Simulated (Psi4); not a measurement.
## Energy and gradient calculation of P₃H₃

System: P₃H₃.
Method: HF/STO-3G, RHF (Psi4 1.11).

The geometry comes from this level: GFN2-xTB.

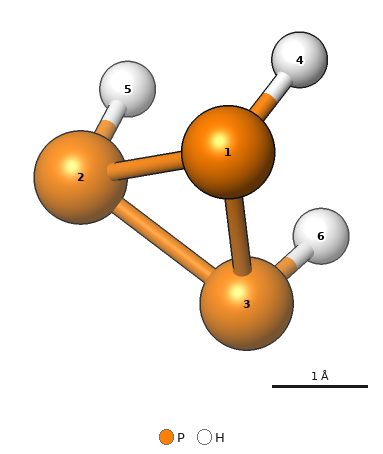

Fig. 1: The structure (ball-and-stick view, seen at a tilt; atoms are numbered from 1 in the order of the input). Bond lengths as drawn: H–P 1.40 Å and P–P 2.19 Å.

## The input (run_ase.py)
```python
import numpy as np
from ase.calculators.psi4 import Psi4
from ase.io import read

a = read('h3p3.xyz')
calc = Psi4(atoms=a, method='hf', basis='STO-3G', memory='1600MB', num_threads=1, charge=0, multiplicity=1, label='calc')
calc.psi4.set_options({'puream': True, 'e_convergence': 1e-09, 'd_convergence': 1e-08, 'scf_type': 'pk'})
a.calc = calc

forces = a.get_forces()
print(f'energy: {a.get_potential_energy():.6f} eV')
print('forces / eV A^-1')
print(np.round(forces, 5))
```

## File h3p3.xyz
```
6
H3P3
P     -0.883160    -1.010910    -0.530650
P      1.264940    -0.613230    -0.328840
P     -0.065040    -0.357260     1.397420
H     -1.258410     0.252050    -1.006560
H      1.246420     0.715670    -0.771860
H     -0.304750     1.013670     1.240500
```

Run on 1 thread of Intel Xeon @ 2.50GHz (Skylake/Cascade Lake), 16 GiB of memory available, shared host.

Command:
```bash
python run_ase.py
```

## Output
```
gradient() will perform analytic gradient computation.

   => Loading Basis Set <=

    Name: STO-3G
    Role: ORBITAL
    Keyword: BASIS

         ---------------------------------------------------------
                                   SCF
                              RHF Reference
                        1 Threads,   1525 MiB Core
         ---------------------------------------------------------

  ==> Geometry <==

    Molecular point group: c1
    Full point group: C1

    Geometry (in Angstrom), charge = 0, multiplicity = 1:

       Center              X                  Y                   Z               Mass
    ------------   -----------------  -----------------  -----------------  -----------------
         P           -0.982085785698    -0.392069357663    -0.698659033188    30.973761998420
         P            1.166014214302     0.005610642337    -0.496849033188    30.973761998420
         P           -0.163965785698     0.261580642337     1.229410966812    30.973761998420
         H           -1.357335785698     0.870890642337    -1.174569033188     1.007825032230
         H            1.147494214302     1.334510642337    -0.939869033188     1.007825032230
         H           -0.403675785698     1.632510642337     1.072490966812     1.007825032230

  Running in c1 symmetry.

  Rotational constants: A =      0.20200  B =      0.20195  C =      0.10827 [cm^-1]
  Rotational constants: A =   6055.72520  B =   6054.24019  C =   3245.91146 [MHz]
  Nuclear repulsion =  197.727106460152783

  Charge       = 0
  Multiplicity = 1
  Electrons    = 48
  Nalpha       = 24
  Nbeta        = 24

  ==> Algorithm <==

  SCF Algorithm Type is PK.
  DIIS enabled.
  MOM disabled.
  Fractional occupation disabled.
  Guess Type is SAD.
  Energy threshold   = 1.00e-09
  Density threshold  = 1.00e-08
  Integral threshold = 1.00e-12

  ==> Primary Basis <==

  Basis Set: STO-3G
    Blend: STO-3G
    Number of shells: 18
    Number of basis functions: 30
    Number of Cartesian functions: 30
    Spherical Harmonics?: true
    Max angular momentum: 1

  ==> Integral Setup <==

  Using in-core PK algorithm.
   Calculation information:
      Number of atoms:                   6
      Number of AO shells:              18
      Number of primitives:             54
      Number of atomic orbitals:        30
      Number of basis functions:        30

      Integral cutoff                 1.00e-12
      Number of threads:                 1

  Performing in-core PK
  Using 216690 doubles for integral storage.
  We computed 12162 shell quartets total.
  Whereas there are 14706 unique shell quartets.

  ==> DiskJK: Disk-Based J/K Matrices <==

    J tasked:                  Yes
    K tasked:                  Yes
    wK tasked:                  No
    Memory [MiB]:             1144
    Schwarz Cutoff:          1E-12

  Minimum eigenvalue in the overlap matrix is 3.1627586251E-01.
  Reciprocal condition number of the overlap matrix is 1.4833015742E-01.
    Using symmetric orthogonalization.

  ==> Pre-Iterations <==

  SCF Guess: Superposition of Atomic Densities via on-the-fly atomic UHF (no occupation information).

   -------------------------
    Irrep   Nso     Nmo
   -------------------------
     A         30      30
   -------------------------
    Total      30      30
   -------------------------

  ==> Iterations <==

                        Total Energy        Delta E     RMS |[F,P]|

   @RHF iter SAD: -1010.27586131215617   -1.01028e+03   0.00000e+00
   @RHF iter   1: -1012.44474566639292   -2.16888e+00   4.39464e-03 DIIS/ADIIS
   @RHF iter   2: -1012.46387557156572   -1.91299e-02   7.57061e-04 DIIS/ADIIS
   @RHF iter   3: -1012.46448522692958   -6.09655e-04   7.22511e-05 DIIS
   @RHF iter   4: -1012.46449145678332   -6.22985e-06   1.42738e-05 DIIS
   @RHF iter   5: -1012.46449181536082   -3.58577e-07   3.02321e-06 DIIS
   @RHF iter   6: -1012.46449183447874   -1.91179e-08   4.98988e-07 DIIS
   @RHF iter   7: -1012.46449183506832   -5.89580e-10   7.86841e-08 DIIS
   @RHF iter   8: -1012.46449183508048   -1.21645e-11   1.75130e-08 DIIS
   @RHF iter   9: -1012.46449183508298   -2.50111e-12   2.51571e-09 DIIS
  Energy and wave function converged.

  ==> Post-Iterations <==

    Orbital Energies [Eh]
    ---------------------

    Doubly Occupied:

       1A    -78.891960     2A    -78.891950     3A    -78.891841
       4A     -7.221776     5A     -7.221768     6A     -7.219641
       7A     -5.044630     8A     -5.044622     9A     -5.043178
      10A     -5.042510    11A     -5.041712    12A     -5.041708
      13A     -5.040961    14A     -5.040957    15A     -5.039673
      16A     -0.922485    17A     -0.684535    18A     -0.684456
      19A     -0.503842    20A     -0.355262    21A     -0.355203
      22A     -0.302723    23A     -0.238288    24A     -0.238226

    Virtual:

      25A      0.283930    26A      0.393359    27A      0.393453
      28A      0.429094    29A      0.571255    30A      0.571419

    Final Occupation by Irrep:
              A
    DOCC [    24 ]
    NA   [    24 ]
    NB   [    24 ]

  @RHF Final Energy: -1012.46449183508298

   => Energetics <=

    Nuclear Repulsion Energy =            197.7271064601527826
    One-Electron Energy =               -1804.3753804705645507
    Two-Electron Energy =                 594.1837821753288154
    Total Energy =                      -1012.4644918350829812

Computation Completed

Properties will be evaluated at   0.000000,   0.000000,   0.000000 [a0]

Properties computed using the SCF density matrix

 Multipole Moments:

 ------------------------------------------------------------------------------------
     Multipole            Electronic (a.u.)      Nuclear  (a.u.)        Total (a.u.)
 ------------------------------------------------------------------------------------

 L = 1.  Multiply by 2.5417464519 to convert [e a0] to [Debye]
 Dipole X            :          0.5058497           -0.5935209           -0.0876711
 Dipole Y            :         -3.1629322            3.7128221            0.5498898
 Dipole Z            :          0.8589339           -1.0079867           -0.1490528
 Magnitude           :                                                    0.5764389

 ------------------------------------------------------------------------------------

	total time  =          1 seconds =       0.02 minutes

         ------------------------------------------------------------
                                   SCF GRAD
         ------------------------------------------------------------

  ==> Geometry <==

    Molecular point group: c1
    Full point group: C1

    Geometry (in Angstrom), charge = 0, multiplicity = 1:

       Center              X                  Y                   Z               Mass
    ------------   -----------------  -----------------  -----------------  -----------------
         P           -0.982085785698    -0.392069357663    -0.698659033188    30.973761998420
         P            1.166014214302     0.005610642337    -0.496849033188    30.973761998420
         P           -0.163965785698     0.261580642337     1.229410966812    30.973761998420
         H           -1.357335785698     0.870890642337    -1.174569033188     1.007825032230
         H            1.147494214302     1.334510642337    -0.939869033188     1.007825032230
         H           -0.403675785698     1.632510642337     1.072490966812     1.007825032230

  Nuclear repulsion =  197.727106460152783

  ==> Basis Set <==

  Basis Set: STO-3G
    Blend: STO-3G
    Number of shells: 18
    Number of basis functions: 30
    Number of Cartesian functions: 30
    Spherical Harmonics?: true
    Max angular momentum: 1

  ==> DirectJKGrad: Integral-Direct SCF Gradients <==

    Gradient:                    1
    J tasked:                  Yes
    K tasked:                  Yes
    wK tasked:                  No
    Integrals threads:           1
    Schwarz Cutoff:          1E-12

  -Total Gradient:
     Atom            X                  Y                   Z
    ------   -----------------  -----------------  -----------------
       1       -0.007645126517    -0.012970028834    -0.004024308574
       2        0.012398952722    -0.009364561181    -0.002121233486
       3       -0.000066622366    -0.006752217516     0.014131523421
       4       -0.003986875542     0.008889553167    -0.004368966946
       5        0.001272711989     0.009894797845    -0.003921146605
       6       -0.001973040286     0.010302456521     0.000304132191

	total time  =          0 seconds =       0.00 minutes
```

## Standard output
```
energy: -27550.562123 eV
forces / eV A^-1
[[ 0.39313  0.66695  0.20694]
 [-0.63758  0.48155  0.10908]
 [ 0.00343  0.34721 -0.72667]
 [ 0.20501 -0.45712  0.22466]
 [-0.06545 -0.50881  0.20163]
 [ 0.10146 -0.52977 -0.01564]]
```

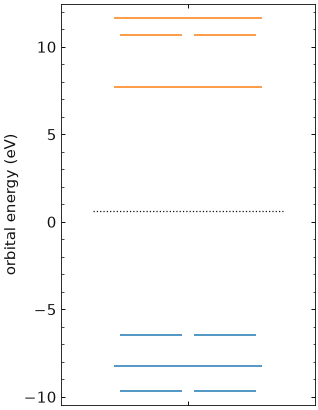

Fig. 2: Orbital energies near the frontier; the dotted line parts filled from empty levels, and levels within 0.02 eV of each other stand side by side. Highest filled −6.48 eV, lowest empty 7.73 eV, 14.21 eV apart.

## Summary

| quantity | value |
| --- | --- |
| outcome | converged |
| total energy | −1012.464492 hartree |
| basis functions | 30 |
| largest force | 0.806 eV/Å |
| HOMO | −6.48 eV |
| LUMO | 7.73 eV |
| dipole moment | 1.47 D |
| wall time | 2.5 s |
| peak memory | 0.19 GiB |
